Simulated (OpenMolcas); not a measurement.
# A workflow on C3H4F2 (SMILES C/C(F)=C/F), part 2 of 3

OpenMolcas 26.06. The steps go on from the part before.

**5. The energy along one coordinate at SC-NEVPT2(2,2)/ANO-R1 (sfX2C, RICD fitting, pt2 variant SC-NEVPT2) (run 4)**

Input file step4.inp:

```
* C3H4F2 NEVPT2
>>> COPY $CurrDir/step2.RasOrb $Project.RasOrb
>>> ForEach K in (1, 2, 3, 4, 5, 6, 7, 8, 9)

&GATEWAY
  Coord
  $CurrDir/point$K.xyz
  Basis
  ANO-R1
  Group
  NoSym
  RICD

&SEWARD

&RASSCF
  FileOrb
  $Project.RasOrb
  Spin
  1
  Nactel
  2 0 0
  Inactive
  19
  Ras2
  2
  OrbListing
  Nothing

&CASPT2
  SC-NEVPT2
  Frozen
  5
>>> EndDo
```

Command:

```console
$ export MOLCAS_MEM=1860
$ pymolcas step4.inp > step4.log
```

The program printed:

```text
--- Start Module: gateway ---

                                              &GATEWAY

                       available to each process: 1.9 GB of memory, 1 thread

++    Symmetry information:
      ---------------------

                    Character Table for C1

                             E
                    a        1  x, y, xy, Rz, z, xz, Ry, yz, Rx, I
--

++    Basis set information:
      ----------------------

      Basis set label: C.ANO-R...3S2P1D.

      Electronic valence basis set:
      ------------------
      Associated Effective Charge   6.000000 au
      Associated Actual Charge      6.000000 au
      Nuclear Model: Finite nucleus - Gaussian distribution
        Gaussian exponent, Xi/bohr**(-2):  6.80775E+08

      Shell  nPrim  nBasis  Cartesian Spherical Contaminant
         s      12       3        X
         p       7       2        X
         d       3       1                 X

      Basis set label: F.ANO-R...3S2P1D.

      Electronic valence basis set:
      ------------------
      Associated Effective Charge   9.000000 au
      Associated Actual Charge      9.000000 au
      Nuclear Model: Finite nucleus - Gaussian distribution
        Gaussian exponent, Xi/bohr**(-2):  5.35469E+08

      Shell  nPrim  nBasis  Cartesian Spherical Contaminant
         s      13       3        X
         p       8       2        X
         d       4       1                 X

      Basis set label: C.ANO-R...3S2P1D.

      Electronic valence basis set:
      ------------------
      Associated Effective Charge   6.000000 au
      Associated Actual Charge      6.000000 au
      Nuclear Model: Finite nucleus - Gaussian distribution
        Gaussian exponent, Xi/bohr**(-2):  6.80775E+08

      Shell  nPrim  nBasis  Cartesian Spherical Contaminant
         s      12       3        X
         p       7       2        X
         d       3       1                 X

      Basis set label: F.ANO-R...3S2P1D.

      Electronic valence basis set:
      ------------------
      Associated Effective Charge   9.000000 au
      Associated Actual Charge      9.000000 au
      Nuclear Model: Finite nucleus - Gaussian distribution
        Gaussian exponent, Xi/bohr**(-2):  5.35469E+08

      Shell  nPrim  nBasis  Cartesian Spherical Contaminant
         s      13       3        X
         p       8       2        X
         d       4       1                 X

      Basis set label: H.ANO-R...2S1P.

      Electronic valence basis set:
      ------------------
      Associated Effective Charge   1.000000 au
      Associated Actual Charge      1.000000 au
      Nuclear Model: Finite nucleus - Gaussian distribution
        Gaussian exponent, Xi/bohr**(-2):  2.12482E+09

      Shell  nPrim  nBasis  Cartesian Spherical Contaminant
         s       7       2        X
         p       4       1        X
--

++    Molecular structure info:
      -------------------------

                    ************************************************
                    **** Cartesian Coordinates / bohr, angstrom ****
                    ************************************************

     Center  Label                x              y              z                     x              y              z
        1      C1               1.325250      -0.858816       1.088367              0.701292      -0.454466       0.575939
        2      C2               0.224499       0.570697      -0.661404              0.118800       0.302000      -0.350000
        3      F3               1.840026       1.818106      -2.158256              0.973700       0.962100      -1.142100
[... 5 lines of this table left out ...]
        9      H9              -3.635833      -0.123588       0.137383             -1.924000      -0.065400       0.072700

                    ***************************************
                    *    InterNuclear Distances / bohr    *
                    ***************************************

               1 C1            2 C2            3 F3            4 C4            5 F5            6 H6
    1 C1       0.000000
    2 C2       2.513336        0.000000
    3 F3       4.239277        2.531111        0.000000
    4 C4       4.467303        2.501525        4.351546        0.000000
[... 4 lines of this table left out ...]
    9 H9       5.104633        4.002782        6.247013        2.043262        3.848271        6.536909

               7 H7            8 H8            9 H9
    7 H7       0.000000
    8 H8       3.352247        0.000000
    9 H9       6.536855        4.454619        0.000000

                    *******************************************
                    *    InterNuclear Distances / angstrom    *
                    *******************************************

               1 C1            2 C2            3 F3            4 C4            5 F5            6 H6
    1 C1       0.000000
    2 C2       1.330000        0.000000
    3 F3       2.243329        1.339406        0.000000
    4 C4       2.363995        1.323750        2.302739        0.000000
[... 4 lines of this table left out ...]
    9 H9       2.701255        2.118181        3.305777        1.081247        2.036417        3.459184

               7 H7            8 H8            9 H9
    7 H7       0.000000
    8 H8       1.773933        0.000000
    9 H9       3.459155        2.357283        0.000000

[... 154 lines left out ...]
                                         RASSCF iterations: Energy and convergence statistics
[... 22 lines left out ...]
      conf/sym  11     Coeff  Weight
[... 24 lines left out ...]
      Final state energy(ies):
[... 84 lines left out ...]
      Spin density orbitals for root   1 are written to the SPDORB.1 file
[... 93 lines left out ...]
      Reference energy:        -315.0911616843
[... 16 lines left out ...]
      Total energy:            -315.8678235202
[... 325 lines left out ...]
      Convergence after 10 iterations
[... 16 lines left out ...]
      Natural orbitals and occupation numbers for root  1
[... 23 lines left out ...]
::    RASSCF root number  1 Total energy:   -315.11466684
[... 94 lines left out ...]
 ###    WARNING: User changed nr of frozen orbitals.                         ###
[... 84 lines left out ...]
      Total energy:            -315.8888122020
[... 15 lines left out ...]
      Reference weight:           0.82478
[... 323 lines left out ...]
      Note: transformation to natural orbitals
[... 12 lines left out ...]
      *                                                    Final results                                                     *
[... 20 lines left out ...]
      Von Neumann Entropy (Root   1) =  0.09093
[... 140 lines left out ...]
      Imaginary shift                            0.00
[... 40 lines left out ...]
      Reference weight:           0.82352
[... 27 lines left out ...]
::    SC-NEVPT2 Root  1     Total energy:   -315.88093220
[... 312 lines left out ...]
      printout of CI-coefficients larger than  0.05 for root  1
[... 12 lines left out ...]
++    Final optimization conditions:
[... 46 lines left out ...]
      Dipole Moment (debye):
[... 129 lines left out ...]
 Compute H0 matrices for state    1
[... 29 lines left out ...]
  FINAL SC-NEVPT2 RESULT:
[... 243 lines left out ...]
      Nuclear repulsion energy =  161.42816049
[... 90 lines left out ...]
      energy=    -315.030487
[... 15 lines left out ...]
      RASSCF energy for state  1                   -315.03048750
[... 95 lines left out ...]
      Natural orbitals for root   1 are written to the RASORB.1 file
[... 92 lines left out ...]
  FINAL PC-NEVPT2 RESULT:
[... 15 lines left out ...]
      Reference energy:        -315.0304874962
[... 310 lines left out ...]
                                         RASSCF iterations: Energy and convergence statistics
[... 22 lines left out ...]
      conf/sym  11     Coeff  Weight
[... 24 lines left out ...]
      Final state energy(ies):
[... 84 lines left out ...]
      Spin density orbitals for root   1 are written to the SPDORB.1 file
[... 93 lines left out ...]
      Reference energy:        -314.9844615751
[... 16 lines left out ...]
      Total energy:            -315.7475097572
[... 317 lines left out ...]
      Convergence after 10 iterations
[... 16 lines left out ...]
      Natural orbitals and occupation numbers for root  1
[... 23 lines left out ...]
::    RASSCF root number  1 Total energy:   -314.95477020
[... 93 lines left out ...]
 ###    WARNING: User changed nr of frozen orbitals.                         ###
[... 84 lines left out ...]
      Total energy:            -315.7131761930
[... 15 lines left out ...]
      Reference weight:           0.82201
[... 323 lines left out ...]
      Note: transformation to natural orbitals
[... 12 lines left out ...]
      *                                                    Final results                                                     *
[... 20 lines left out ...]
      Von Neumann Entropy (Root   1) =  0.95755
[... 138 lines left out ...]
      Imaginary shift                            0.00
[... 40 lines left out ...]
      Reference weight:           0.82278
[... 27 lines left out ...]
::    SC-NEVPT2 Root  1     Total energy:   -315.69682674
[... 314 lines left out ...]
      printout of CI-coefficients larger than  0.05 for root  1
[... 12 lines left out ...]
++    Final optimization conditions:
[... 46 lines left out ...]
      Dipole Moment (debye):
[... 11 lines left out ...]
      LoProp population analysis for root number:  1
      -----------------------------------------------

++    LoProp analysis:
      ----------------

++    Static properties:
      ------------------

      LoProp Charges per center

                   C1       C2       F3       C4       F5       H6       H7       H8       H9
      Nuclear      6.0000   6.0000   9.0000   6.0000   9.0000   1.0000   1.0000   1.0000   1.0000
      Electronic  -6.7342  -5.7781  -9.2122  -6.0553  -9.2373  -0.7552  -0.7552  -0.7545  -0.7181

      Total       -0.7342   0.2219  -0.2122  -0.0553  -0.2373   0.2448   0.2448   0.2455   0.2819
--

      Natural Bond Order analysis for root number:  1

++    Natural Bond Order analysis
      ---------------------------
      Based on LoProp computed density
      -------------------------------------------------------------------------------------
      Atom A       Atom B       Bond Order | Atom A       Atom B       Bond Order
        C2           C4             0.800  |   C4           H9             0.801
      -------------------------------------------------------------------------------------
      NBO located      3.203 electrons involved in    2 bonds.
      NBO located      0.997 non-bonded electrons on atom C1
      NBO located      0.998 non-bonded electrons on atom C2
      NBO located      1.000 non-bonded electrons on atom F3
      NBO located      0.990 non-bonded electrons on atom C4
      NBO located      1.000 non-bonded electrons on atom F5
      The remaining   14.594 electrons are to be considered as diffuse
--

--

      Average orbitals are written to the RASORB file
      Natural orbitals for root   1 are written to the RASORB.1 file
      Spin density orbitals for root   1 are written to the SPDORB.1 file

--- Stop Module: rasscf /rc=_RC_ALL_IS_WELL_ ---
--- Module rasscf spent 2 seconds ---

--- Start Module: caspt2 ---

                                              &CASPT2

                       available to each process: 1.9 GB of memory, 1 thread

 ###############################################################################
 ###    WARNING: User changed nr of frozen orbitals.                         ###
 ###############################################################################

++    Wave function specifications:
      -----------------------------

      Number of closed shell electrons          28
      Number of electrons in active shells       2
      Max number of holes in RAS1 space          0
      Max number of electrons in RAS3 space      0
      Number of inactive orbitals               14
      Number of active orbitals                  2
      Number of secondary orbitals              69
      Spin quantum number                      0.0
      State symmetry                             1
      Number of CSFs                             3
      Number of CASSCF root(s) available         1
      NEVPT2 state passed to geometry opt.       1
      A file JOBMIX will be created
      This is a CASSCF or RASSCF reference function
--

++    Orbital specifications:
      -----------------------

      Symmetry species                           1
                                                 a
      Frozen orbitals                            5
      Inactive orbitals                         14
      Active orbitals                            2
      Secondary orbitals                        69
      Deleted orbitals                           0
      Number of basis functions                 90
--

++    NEVPT2 specifications:
      ----------------------

      Type of calculation                        SS-NEVPT2
      Internal contraction for energies          partially and strongly contracted
                                                 (PC-NEVPT2 and SC-NEVPT2)
      Denominator threshold for SC-NEVPT2        1.00E-09
      Fock operator                              state-specific
      0th-order Hamiltonian                      DYALL
      IPEA shift                                 0.00
      Real shift                                 0.00
      Imaginary shift                            0.00
      The input orbitals will be transformed to quasi-canonical
--

--------------------------------------------------------------------------------
 Estimated memory requirements:
  POLY3 :                   250070
  RHS:                      786050
  SIGMA :                   757150
  PRPCTL:                        0
 Available workspace:    232484308

++ NEVPT2 computation for group   1

********************************************************************************
 Multi-State initialization phase begins for group   1
--------------------------------------------------------------------------------
********************************************************************************
 Compute H0 matrices for state    1
--------------------------------------------------------------------------------
--------------------------------------------------------------------------------
 H0 matrices have been computed.

********************************************************************************
  NEVPT2 EQUATION SOLUTION
--------------------------------------------------------------------------------

  Total nr of NEVPT2 parameters:
   Before reduction:      645806
   After  reduction:      633967

 Variance of |WF0>:       3.3395310051
-----------------------------------------------------------------------------------------------------------------------------

  FINAL PC-NEVPT2 RESULT:

      Reference energy:        -314.9392540357
      E2 (Non-variational):      -0.7533769740
      E2 (Variational):          -0.7533769740
      Total energy:            -315.6926310097
      Residual norm:              0.0000000000
      Reference weight:           0.82315

      Contributions to the PC-NEVPT2 correlation energy
      Active & Virtual Only:         -0.0000244931
      One Inactive Excited:          -0.0702470956
      Two Inactive Excited:          -0.6831053853

  FINAL SC-NEVPT2 RESULT:

      Reference energy:        -314.9392540357
      E2 (Non-variational):      -0.7533536840
      E2 (Variational):          -0.7533536840
      Total energy:            -315.6926077196
      Residual norm:              0.0000000000
      Reference weight:           0.82320

      Contributions to the SC-NEVPT2 correlation energy
      Active & Virtual only:         -0.0000245053
      One Inactive Excited:          -0.0702240920
      Two Inactive Excited:          -0.6831050867

   (Skip denominator check etc. with SC-NEVPT2 wavefunction)

   (Skipping property calculation,
    use PROP keyword to activate)
--

  Total SC-NEVPT2 energies:
::    SC-NEVPT2 Root  1     Total energy:   -315.69260772

  A NEW JOBIPH FILE NAMED 'JOBMIX' IS PREPARED.
********************************************************************************
--- Stop Module: caspt2 /rc=_RC_ALL_IS_WELL_ ---

>>> END FOREACH

.##################.
.# Happy landing! #.
.##################.

    Timing: Wall=63.57 User=57.15 System=6.27
```

Wall time 64 s (1 thread of Arm Neoverse V1, shared host); peak memory 0.089 GiB.

The scan, from its lowest point:

```csv
C2–C1 (Å),energy (kJ/mol)
1.330,54.9
1.478,0.0
1.626,20.5
1.847,106.1
2.143,238.6
2.512,370.8
2.955,461.5
3.547,503.9
4.433,514.9
```

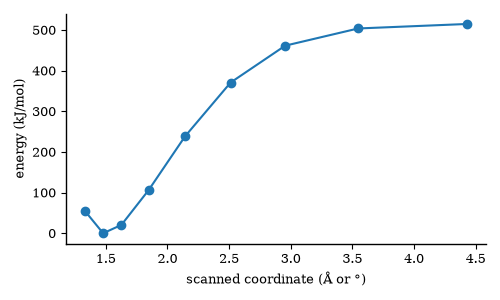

Energy along the scan.

[end of part 2 of 3]
